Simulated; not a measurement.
GeH3OF: several calculations on one system

**1. Relaxation**

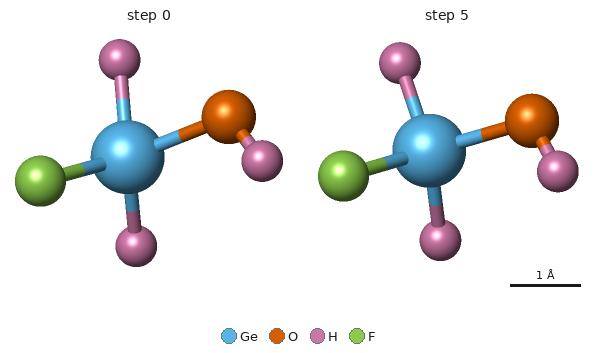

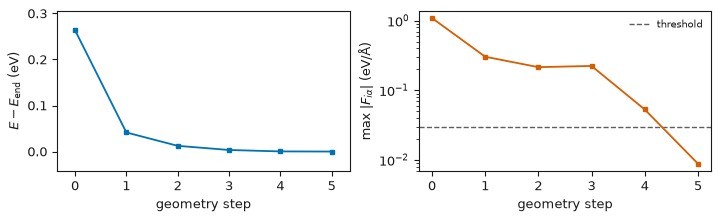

First and last geometry of a relaxation of GeH$_{3}$OF, with the history of the run. A ball-and-stick model, seen at a tilt.

The run was meant to prepare an end point of a later path (reaction) calculation, from a guessed geometry; whether the relaxed structure still is that end point isn't judged here.

Method: RKS B3LYP/def2-SVP.

Input
```yaml
crystal:
  periodic: [false, false, false]
  atoms:
    - { symbol: Ge, position_ang: [0.269233, -0.080848, 0.004417] }
    - { symbol: O, position_ang: [0.721631, -0.078922, 1.706778] }
    - { symbol: H, position_ang: [0.0073, -0.184757, 2.350414] }
    - { symbol: H, position_ang: [1.756114, 0.078938, -0.293376] }
    - { symbol: F, position_ang: [-0.6555, 1.346277, -0.393899] }
    - { symbol: H, position_ang: [-0.586878, -1.255988, -0.491134] }
basis:
  gaussian: { orbitals: def2-SVP }
hamiltonian:
  xc: b3lyp
relax:
  f_tol: 0.03
  max_steps: 50
output:
  orbitals: {}
```

Command:
```bash
dft run input.yaml --threads 1 --pin off --max-ram 2048MiB --backend cpu --events-out ev --progress --plain --runs-dir out
```

Q: Read the history and describe the run.

A: It converged. The atom that moves furthest after the best rigid fit is H4 (0.30 Å). By element the largest moves are H 0.30 Å, O 0.12 Å, F 0.11 Å, Ge 0.11 Å. Near-neighbour distances that change, for instance: Ge1–O2 1.761 → 1.771 Å, Ge1–H4 1.525 → 1.530 Å. Bond angles that change, for instance: O2–Ge1–H4 86.5° → 105.8°, H4–Ge1–H6 124.1° → 117.1°, O2–Ge1–H6 117.1° → 112.3°. Over 5 geometry steps the energy falls by 0.264 eV. The largest force component goes from 1.1 to 0.0088 eV/Å. Cost: 9.1 s on 1 thread of Intel(R) Xeon(R) 6975P-C (Granite Rapids), with other jobs on the host, peak memory 0.16 GiB.

| step | E − E(0), eV | largest force component, eV/Å |
| --- | --- | --- |
| 0 | 0.0000 | 1.0944 |
| 1 | -0.2223 | 0.3041 |
| 2 | -0.2513 | 0.2153 |
| 3 | -0.2604 | 0.2240 |
| 4 | -0.2635 | 0.0531 |
| 5 | -0.2638 | 0.0088 |

**2. Relaxation**

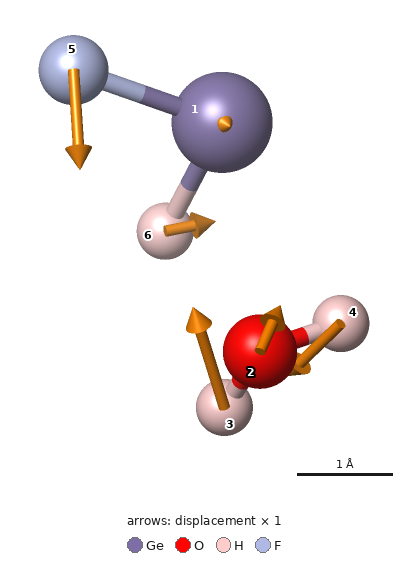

A relaxation of GeH$_{3}$OF. The starting structure is drawn; orange arrows show the displacements, at their true length. The two geometries are superimposed by the best rigid fit.

A ball-and-stick model, seen from a free direction.

The run was meant to prepare an end point of a later path (reaction) calculation, from a guessed geometry; whether the relaxed structure still is that end point isn't judged here.

Computed with RKS B3LYP/def2-SVP. Set-up: no spin polarisation; force threshold 0.03 eV/Å; at most 50 steps.

> Describe the change and its energy.

The largest move after the best rigid fit is that of H3, 1.29 Å. Largest moves by element: H 1.29 Å, F 1.10 Å, O 0.64 Å, Ge 0.16 Å. Among the contacts that change: Ge1–O2 2.950 → 2.275 Å, Ge1–F5 1.764 → 1.817 Å, O2–H4 0.985 → 0.970 Å, O2–H3 0.969 → 0.979 Å. New bonds form, among them: Ge1–O2 (2.95 → 2.28 Å). The energy falls by 48.1 kJ/mol in 19 accepted moves (21 points after the start). The largest force component goes from 1.1 to 0.028 eV/Å. The line search rejected the trial steps at points 8, 11 of the run, counted from 0.

Limits of the set-up: the start holds two separate molecules, 2.8 Å apart at their closest, whose relative position is a soft coordinate and is computed without a dispersion correction.

**3. Path**

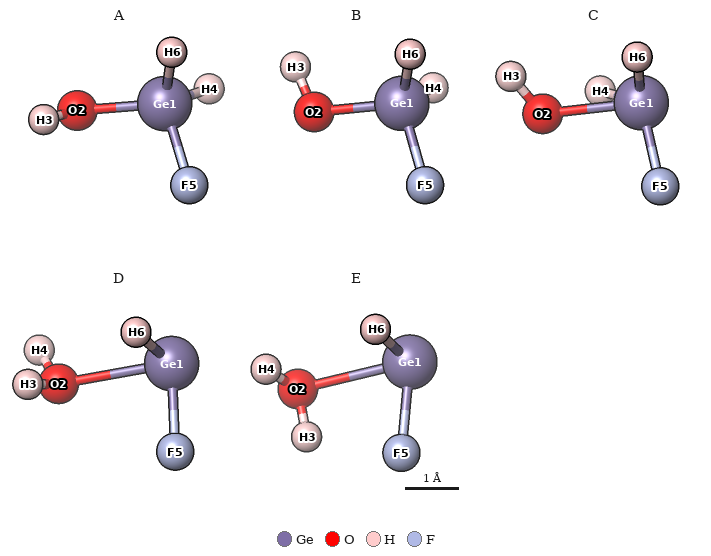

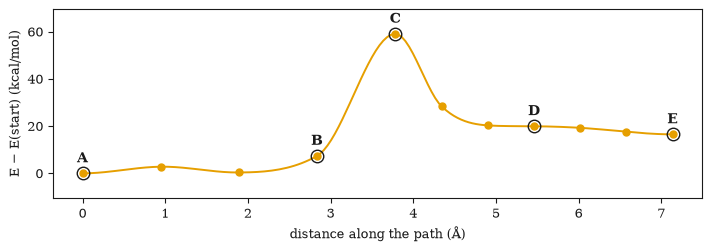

NEB run on GeH₃OF. Images are numbered from 0 (start) to 10 (end). Frames A to E are images 0, 3, 4, 7, 10. A ball-and-stick model, seen from a free direction.

Theory: RKS B3LYP/def2-SVP. Run with 9 movable images; climbing image; force threshold 0.05 eV/Å; iteration limit 60; starting path through a guess of the saddle point.

What happens along the path, and what is the barrier?

The path has more than one stage, and so few images may leave a stage unresolved. Breaking: Ge1–H4 (1.53 → 1.63 at the top → 2.75 Å). Forming: O2–H4 (2.64 → 1.42 at the top → 0.97 Å). The highest point, image 4, lies 59.1 kcal/mol above the start and 42.6 kcal/mol above the end; the end is at +16.5 kcal/mol relative to the start. The profile has 2 maxima (images 1, 4) with a dip at image 2 (+0.4 kcal/mol), so the process runs in steps. The band converged in 17 iterations. The largest component of the band force went from 23 to 0.022 eV/Å. The climbing image converged on the top of the path. Its vibrational analysis gives one imaginary mode (1400i cm⁻¹), as a transition state must have.

Cost: 3.3 min on 1 thread of Intel(R) Xeon(R) 6975P-C (Granite Rapids), on a shared host, peak memory 0.16 GiB.
